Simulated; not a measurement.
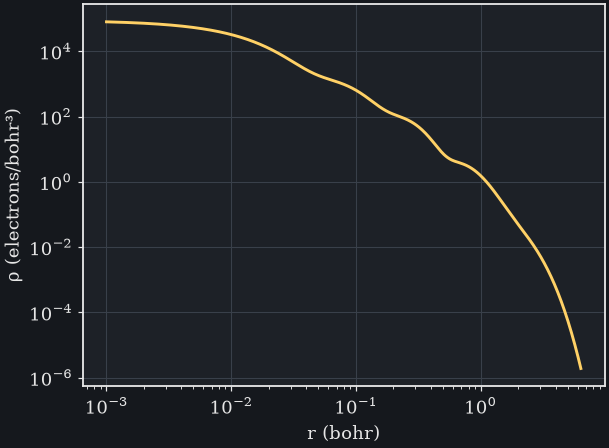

The Sn²⁺ ion in the configuration [Kr] 4d10 5s2. Level of theory: non-relativistic Kohn-Sham, PBE, spin-polarised, spherical densities, point nucleus. Computed with the in-house radial solver.

The plot shows the electron density ρ(r) on a logarithmic scale.

**Read the plot.**

The density falls from 80000 electrons/bohr³ at the inner end (r = 0.0010 bohr) to 0.001 at r = 3.76 bohr, a common measure of the size of an atom or ion. The highest occupied orbital, 5s (⟨r⟩ = 2.30 bohr, −25.0 eV), is also the most diffuse and sets the fall-off far out: over the last part drawn ln ρ falls by 2.5 per bohr, against 2√(−2ε) = 2.7 for the pure exponential. At the nucleus d ln ρ/dr is −100 per bohr, near the cusp value −2Z = −100. The steps in the slope mark the shells; the radial density has its minima at 0.042, 0.18 and 0.58 bohr.

Cost: the run behind this took 0.31 s of wall time on one thread (processor not recorded).
